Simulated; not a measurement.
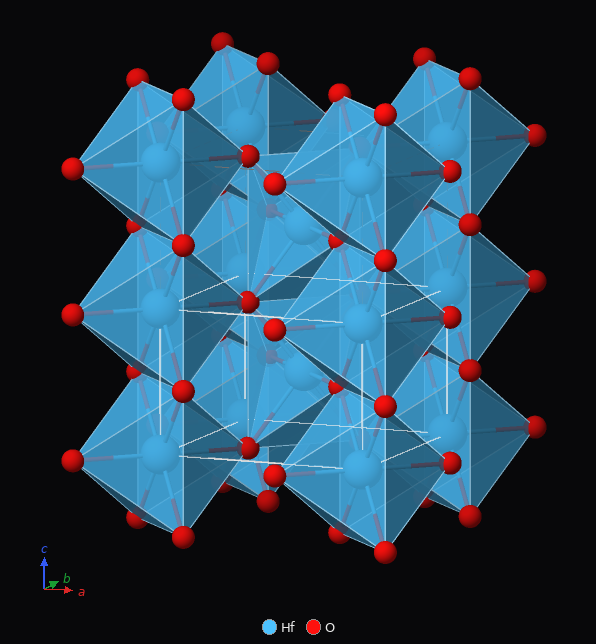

The image is a polyhedral drawing of a crystal, viewed slightly off an axis. Shown are 1×1×2 repeats of the simulation cell, one of them outlined in solid lines. Some atoms of the next cells are drawn as well.

Full input:
```yaml
crystal:
  lattice:
    - [4.7898993623, 0.0, 0.0]
    - [0.0, 4.7898993623, 0.0]
    - [0.0, 0.0, 3.2413605665]
  atoms:
    - { symbol: Hf, position: [0.0, 0.0, 0.0] }
    - { symbol: Hf, position: [0.5, 0.5, 0.5] }
    - { symbol: O, position: [0.3054798702, 0.3054798702, 0.0] }
    - { symbol: O, position: [0.1945201298, 0.8054798702, 0.5] }
    - { symbol: O, position: [0.8054798702, 0.1945201298, 0.5] }
    - { symbol: O, position: [0.6945201298, 0.6945201298, 0.0] }
kpoints:
  mp_grid: { grid: [4, 4, 6] }
hamiltonian:
  xc: r2scan
scf:
  occupations: { method: fixed }
dielectric: {}
```

Method used: DFT, r2SCAN, plane waves, PAW. It ran with a basis cut at 500 eV, a 4×4×6 grid in reciprocal space, no spin polarisation.

**Is it conducting or gapped at this level?**

An insulator at this level, with a gap of 4.61 eV, direct.

**What is the electronic dielectric constant?**

ε∞ averages 4.4.

The cell started as a structure type filled with these elements by a generator (whether the compound takes this form wasn't checked). The cell was then strained or its atoms displaced on purpose. A calculation with the program used it as input.

Cost: the run behind this (6 atoms in its input) took 31 s (wall time) on one NVIDIA H100 GPU, with 2 threads of AMD EPYC 7R13 (Zen 3). The host was shared with other jobs. The program was a development build.
